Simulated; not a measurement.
# F3HOZr: molecular dynamics, part 2 of 2

The plan is to follow the molecule's vibrations and see whether its bonds hold. The start is relaxed first. Runs: 100 steps of 0.25 fs under a Langevin thermostat at 2000 K; 100 steps of 0.5 fs at constant energy, with velocities drawn for 500 K; 100 steps of 0.5 fs under a Nosé-Hoover thermostat at 300 K.

RKS PBE-D4/def2-SVP. Earlier steps stand in the parts before.

### 10 Frames from the trajectory

Extended XYZ, with forces in eV/Å:

```xyz
6
time_fs=6.0 T=762 dE=-0.1355
Zr    0.015   -0.140    0.082   -1.165    0.644   -0.863
F    -0.325    0.170    1.974    0.396   -0.065   -0.891
O     1.976   -0.021   -0.415   -1.013    0.406    1.537
H     2.383    0.541    0.313   -0.006   -0.647   -0.976
F    -0.801    1.305   -0.969    0.669   -0.895    0.913
F    -1.188   -1.587   -0.472    1.118    0.557    0.279
6
time_fs=12.5 T=1149 dE=-0.3355
Zr    0.018   -0.131    0.066   -1.738   -0.061    0.830
F    -0.297    0.172    1.993    0.371   -0.179   -1.378
O     1.918   -0.003   -0.352   -0.193   -0.292    0.213
H     2.645    0.225    0.252    0.225   -0.023   -0.128
F    -0.799    1.261   -0.955    0.195    0.032    0.199
F    -1.196   -1.588   -0.478    1.139    0.524    0.265
6
time_fs=19.0 T=1208 dE=-0.3662
Zr    0.013   -0.122    0.053   -1.766   -1.101    2.064
F    -0.260    0.171    1.983    0.190   -0.158   -1.136
O     1.867    0.010   -0.273    1.680   -0.393   -0.011
H     2.796   -0.143   -0.008   -0.353    0.127   -0.281
F    -0.795    1.219   -0.937   -0.550    1.397   -0.798
F    -1.179   -1.577   -0.478    0.799    0.128    0.162
6
time_fs=25.0 T=1117 dE=-0.3189
Zr    0.002   -0.118    0.050   -1.051   -1.283    2.180
F    -0.223    0.168    1.953   -0.057   -0.024   -0.387
O     1.861    0.014   -0.198    2.974   -1.180   -0.789
H     2.736   -0.444   -0.386   -1.257    0.896    0.284
F    -0.800    1.205   -0.934   -0.914    2.031   -1.252
F    -1.149   -1.565   -0.475    0.305   -0.440   -0.037
6
time_fs=31.0 T=1163 dE=-0.3429
Zr   -0.013   -0.119    0.053    0.108   -0.005    0.978
F    -0.186    0.163    1.916   -0.275    0.152    0.648
O     1.904    0.000   -0.137    0.599   -0.654   -0.698
H     2.464   -0.551   -0.716    0.262    0.242    0.123
F    -0.821    1.226   -0.953   -0.526    1.317   -0.759
F    -1.113   -1.562   -0.473   -0.168   -1.053   -0.293
6
time_fs=37.5 T=896 dE=-0.2049
Zr   -0.029   -0.119    0.062    0.965    1.518   -0.773
F    -0.153    0.162    1.890   -0.394    0.275    1.575
O     1.967   -0.037   -0.093   -1.126   -0.497   -0.451
H     2.196   -0.493   -0.925    0.655    0.016   -0.177
F    -0.853    1.274   -0.987    0.238   -0.051    0.200
F    -1.078   -1.579   -0.476   -0.337   -1.262   -0.374
6
time_fs=44.0 T=646 dE=-0.0754
Zr   -0.041   -0.113    0.067    1.010    1.703   -1.541
F    -0.127    0.166    1.896   -0.390    0.220    1.454
O     2.008   -0.093   -0.072   -1.943   -0.582   -1.569
H     2.112   -0.326   -1.045    0.556    0.271    0.940
F    -0.880    1.322   -1.018    0.766   -0.980    0.849
F    -1.048   -1.622   -0.487    0.002   -0.631   -0.134
6
time_fs=50.0 T=867 dE=-0.1899
Zr   -0.048   -0.101    0.066    0.716    1.012   -1.231
F    -0.111    0.174    1.928   -0.346    0.052    0.448
O     2.002   -0.154   -0.074   -2.064   -0.016   -0.836
H     2.257   -0.121   -1.027    0.317   -0.042    0.366
F    -0.892    1.349   -1.031    0.938   -1.286    1.061
F    -1.021   -1.673   -0.500    0.438    0.281    0.193
```

Reading of run 2. The temperature starts at 500 K and averages 918 K in the second half, where it ranges from 643 to 1183 K; the start was no minimum (force components up to 2.1 eV/Å), and the potential energy that it sheds (36 meV/atom) turns into motion, which in so few atoms is no thermal temperature. The total energy strays from its start by at most 0.04 meV/atom, under 0.1 % of the mean kinetic energy, which is good for a step of 0.5 fs. The bonding pattern survives the run.

### 11 Run 3

100 steps of 0.5 fs under a Nosé-Hoover thermostat at 300 K, from the relaxed start.

input.yaml reads:

```yaml
crystal:
  periodic: [false, false, false]
  atoms:
    - { symbol: Zr, position_ang: [-0.049899, -0.088235, 0.017375] }
    - { symbol: F, position_ang: [-0.054342, -7.9e-05, 1.933028] }
    - { symbol: O, position_ang: [1.733804, -0.368843, -0.612514] }
    - { symbol: H, position_ang: [2.63443, -0.51487, -0.931121] }
    - { symbol: F, position_ang: [-0.736668, 1.556132, -0.69116] }
    - { symbol: F, position_ang: [-1.172126, -1.536205, -0.549509] }
basis:
  gaussian: { orbitals: def2-SVP }
hamiltonian:
  xc: pbe
  dispersion: d4
md:
  timestep: 0.5
  n_steps: 100
  ensemble: nvt_nose_hoover
  temperature: 300.0
  initial_velocities: maxwell_boltzmann
  seed: 103753
  nose_hoover: { tau: 100.0, chain_length: 3 }
```

Started as:

```sh
dft run input.yaml --threads 1 --pin off --max-ram 2048MiB --backend cpu --events-out ev --progress --plain --runs-dir out
```

Standard output (excerpt; [...] marks lines left out):

```text
Warning: RAYON_NUM_THREADS=1 ignored (pool sized by the plan → 1); use --threads N
[...]
Functional definition: PBE
[...]
923 factors; their error is unknown
[...]
mean field -11485.93988174 eV, -422.1005052044 hartree, gradient 4.1e-5 eV, S^2 0.000000; 0 other end points of the search recorded, 0 dependent functions left out
[...]
reference -11485.93995610 eV, -422.1005079371 hartree; 24, 24 occupied and 68, 68 virtual orbitals, 923 factors
md step     0: t =     0.00 fs  T =   300.0 K  F+E_penalty+E_count = -11486.04252525 eV  E_kin = 0.155112 eV  conserved = -11485.88741325 eV  (25 SCF iters)
[...]
md step    12: t =     6.00 fs  T =   259.5 K  F+E_penalty+E_count = -11486.02151542 eV  E_kin = 0.134163 eV  conserved = -11485.88736432 eV  (27 SCF iters, 3 dispersion substeps)
[...]
md step    24: t =    12.00 fs  T =   200.2 K  F+E_penalty+E_count = -11485.99074836 eV  E_kin = 0.103490 eV  conserved = -11485.88739118 eV  (28 SCF iters, 3 dispersion substeps)
[...]
md step    36: t =    18.00 fs  T =   150.1 K  F+E_penalty+E_count = -11485.96454810 eV  E_kin = 0.077611 eV  conserved = -11485.88737218 eV  (28 SCF iters, 3 dispersion substeps)
[...]
md step    48: t =    24.00 fs  T =   107.0 K  F+E_penalty+E_count = -11485.94177584 eV  E_kin = 0.055307 eV  conserved = -11485.88736948 eV  (28 SCF iters, 3 dispersion substeps)
md step    49: t =    24.50 fs  T =   104.2 K  F+E_penalty+E_count = -11485.94031699 eV  E_kin = 0.053877 eV  conserved = -11485.88738355 eV  (27 SCF iters, 3 dispersion substeps)
```

### 12 The output, continued: dynamics from the start

The log, continued (excerpt; [...] marks lines left out):

```text
md step    50: t =    25.00 fs  T =   101.3 K  F+E_penalty+E_count = -11485.93877516 eV  E_kin = 0.052366 eV  conserved = -11485.88739598 eV  (28 SCF iters, 3 dispersion substeps)
[...]
md step    62: t =    31.00 fs  T =    58.6 K  F+E_penalty+E_count = -11485.91618392 eV  E_kin = 0.030314 eV  conserved = -11485.88736637 eV  (23 SCF iters, 3 dispersion substeps)
[...]
md step    74: t =    37.00 fs  T =    56.4 K  F+E_penalty+E_count = -11485.91451736 eV  E_kin = 0.029174 eV  conserved = -11485.88734877 eV  (28 SCF iters, 3 dispersion substeps)
[...]
md step    86: t =    43.00 fs  T =   114.1 K  F+E_penalty+E_count = -11485.94333991 eV  E_kin = 0.059012 eV  conserved = -11485.88739636 eV  (28 SCF iters, 3 dispersion substeps)
[...]
md step    99: t =    49.50 fs  T =   172.5 K  F+E_penalty+E_count = -11485.97098408 eV  E_kin = 0.089207 eV  conserved = -11485.88736571 eV  (27 SCF iters, 3 dispersion substeps)
[...]
md step   100: t =    50.00 fs  T =   175.7 K  F+E_penalty+E_count = -11485.97237211 eV  E_kin = 0.090836 eV  conserved = -11485.88736988 eV  (27 SCF iters, 3 dispersion substeps)
Total energy: -11485.97244666 eV, -422.1017019431 hartree
Atom 0 at    -0.036025    -0.061147     0.047570 Å, force     0.154250    -0.347826    -0.415883 eV/Å
Atom 1 at    -0.095075    -0.126226     1.969139 Å, force     0.066976     0.177832    -0.011649 eV/Å
Atom 2 at     1.724928    -0.335191    -0.697138 Å, force     0.178606    -0.314772     0.159586 eV/Å
Atom 3 at     2.542716    -0.825101    -0.914965 Å, force    -0.389202     0.298560     0.093515 eV/Å
Atom 4 at    -0.744890     1.485738    -0.823834 Å, force    -0.052963     0.252911     0.158026 eV/Å
Atom 5 at    -1.177445    -1.481606    -0.527520 Å, force     0.042332    -0.066705     0.016405 eV/Å
Dipole moment:     0.525983    -0.120979    -0.050724 e Å
```

Wall time 8.8 min (1 thread of Arm Neoverse N1, shared host); peak memory 0.12 GiB.

### 13 Frames and traces

The trajectory, every 8 steps (energies from step 0):

```tsv
time (fs)	T (K)	potential energy change (meV/atom)	conserved energy change (meV/atom)
0.0	300	0.0	0.00
4.0	282	1.6	0.00
8.0	243	4.9	0.00
12.0	200	8.6	0.00
16.0	164	11.8	0.00
20.0	136	14.2	0.01
24.0	107	16.8	0.01
28.0	77	19.5	0.01
32.0	53	21.6	0.01
36.0	52	21.7	0.01
40.0	79	19.5	0.01
44.0	126	15.6	0.01
48.0	165	12.4	0.00
50.0	176	11.7	0.01
```

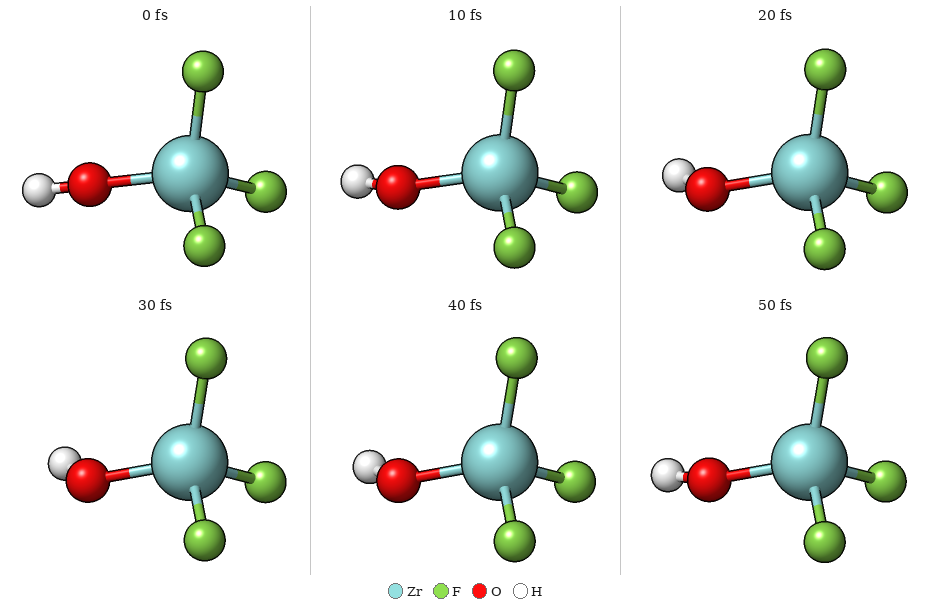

Six frames of the run, seen from a chosen angle. Sticks join atoms within a bonding distance in each frame.

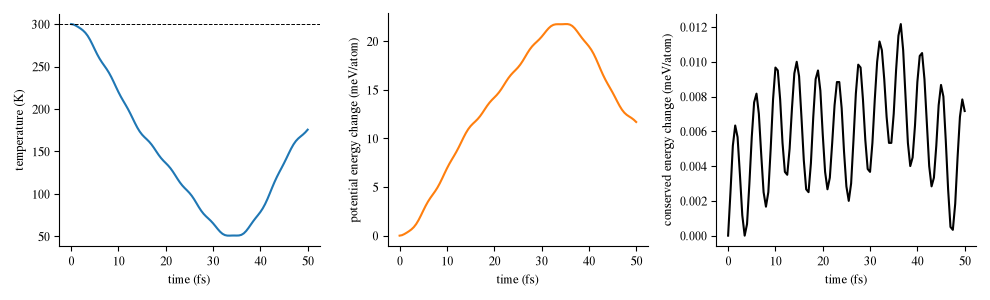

Traces against time; each panel has its own scale. The dashed line is the set temperature.

### 14 Positions and forces

Positions (Å) and forces (eV/Å):

```xyz
6
time_fs=6.0 T=259 dE=0.0210
Zr   -0.046   -0.083    0.026   -0.006   -0.500   -0.453
F    -0.063   -0.018    1.940    0.015    0.025    0.048
O     1.745   -0.347   -0.638    0.111   -0.213    0.054
H     2.614   -0.718   -0.890   -0.456    0.240    0.122
F    -0.738    1.542   -0.714   -0.002    0.051    0.040
F    -1.188   -1.538   -0.555    0.337    0.396    0.188
6
time_fs=12.5 T=195 dE=0.0545
Zr   -0.043   -0.079    0.033   -0.162   -0.648   -0.670
F    -0.072   -0.037    1.948    0.039    0.038    0.043
O     1.754   -0.325   -0.663   -0.318   -0.184    0.251
H     2.526   -0.893   -0.830   -0.097    0.175    0.001
F    -0.740    1.527   -0.738    0.018    0.066    0.091
F    -1.197   -1.533   -0.557    0.519    0.553    0.284
6
time_fs=19.0 T=142 dE=0.0821
Zr   -0.039   -0.077    0.038   -0.336   -0.358   -0.552
F    -0.080   -0.055    1.957    0.068    0.040   -0.032
O     1.753   -0.308   -0.682   -0.521    0.005    0.303
H     2.415   -1.005   -0.774    0.311   -0.114   -0.089
F    -0.742    1.514   -0.760    0.038    0.063    0.139
F    -1.197   -1.516   -0.553    0.439    0.364    0.231
6
time_fs=25.0 T=101 dE=0.1038
Zr   -0.038   -0.078    0.040   -0.347    0.150   -0.228
F    -0.086   -0.071    1.965    0.089    0.042   -0.120
O     1.747   -0.297   -0.693    0.002   -0.431    0.205
H     2.342   -1.068   -0.742    0.077    0.222   -0.079
F    -0.742    1.503   -0.778    0.035    0.083    0.159
F    -1.188   -1.494   -0.545    0.144   -0.067    0.064
6
time_fs=31.0 T=59 dE=0.1263
Zr   -0.037   -0.077    0.041   -0.151    0.635    0.113
F    -0.091   -0.086    1.971    0.098    0.052   -0.180
O     1.738   -0.293   -0.699    0.253   -0.595    0.143
H     2.315   -1.083   -0.738    0.028    0.330   -0.088
F    -0.743    1.493   -0.793    0.008    0.139    0.152
F    -1.177   -1.473   -0.536   -0.235   -0.561   -0.140
6
time_fs=37.5 T=60 dE=0.1262
Zr   -0.038   -0.074    0.043    0.137    0.760    0.242
F    -0.094   -0.102    1.973    0.092    0.081   -0.179
O     1.732   -0.300   -0.703   -0.037   -0.178    0.165
H     2.349   -1.042   -0.771    0.305   -0.065   -0.103
F    -0.742    1.486   -0.806   -0.035    0.222    0.130
F    -1.169   -1.461   -0.528   -0.462   -0.820   -0.254
6
time_fs=44.0 T=126 dE=0.0936
Zr   -0.037   -0.068    0.045    0.258    0.304   -0.004
F    -0.096   -0.116    1.972    0.078    0.128   -0.107
O     1.728   -0.315   -0.702   -0.164   -0.126    0.225
H     2.441   -0.955   -0.837    0.198   -0.011   -0.071
F    -0.743    1.483   -0.816   -0.062    0.274    0.125
F    -1.170   -1.466   -0.526   -0.308   -0.570   -0.167
6
time_fs=50.0 T=176 dE=0.0702
Zr   -0.036   -0.061    0.048    0.154   -0.348   -0.416
F    -0.095   -0.126    1.969    0.067    0.178   -0.012
O     1.725   -0.335   -0.697    0.179   -0.315    0.160
H     2.543   -0.825   -0.915   -0.389    0.299    0.093
F    -0.745    1.486   -0.824   -0.053    0.253    0.158
F    -1.177   -1.482   -0.527    0.042   -0.067    0.016
```

On run 3: Against a set 300 K the second half averages 94 K, going from 101 to 176 K over that half; 18 meV/atom has gone into potential energy, and a thermostat that acts over some 100 fs has not made it up in 50 fs. The conserved energy strays from its start by at most 0.01 meV/atom, under 0.1 % of the mean kinetic energy, which is good for a step of 0.5 fs. The bonding pattern survives the run.

### 15 Summary of results

What follows sums up all 2 parts.

| quantity | value |
| --- | --- |
| relaxation of the start | 8 moves, 0.510 eV lower |
| run 1: length | 100 steps of 0.25 fs |
| run 1: temperature, first and last step | 1667 and 2453 K |
| run 1: temperature, second half | mean 2043 K, from 1710 to 2453 K |
| run 1: potential energy, second half | +119 meV/atom from this run's first step |
| run 1: bonds formed or broken | 0 |
| run 2: length | 100 steps of 0.5 fs |
| run 2: temperature, first and last step | 500 and 867 K |
| run 2: temperature, second half | mean 918 K, from 643 to 1183 K |
| run 2: potential energy, second half | -36 meV/atom from this run's first step |
| run 2: largest change of the total energy | 0.04 meV/atom |
| run 2: bonds formed or broken | 0 |
| run 3: length | 100 steps of 0.5 fs |
| run 3: temperature, first and last step | 300 and 176 K |
| run 3: temperature, second half | mean 94 K, from 51 to 176 K |
| run 3: potential energy, second half | +18 meV/atom from this run's first step |
| run 3: largest change of the conserved energy | 0.01 meV/atom |
| run 3: bonds formed or broken | 0 |

What this shows: Mean temperatures of the second halves: 2043 K, 918 K, 94 K. No bond formed or broke in any run. A run of 50 fs with 6 atoms shows the motion but fixes no equilibrium value. The nuclei move classically, without zero-point motion, which matters most for hydrogen.
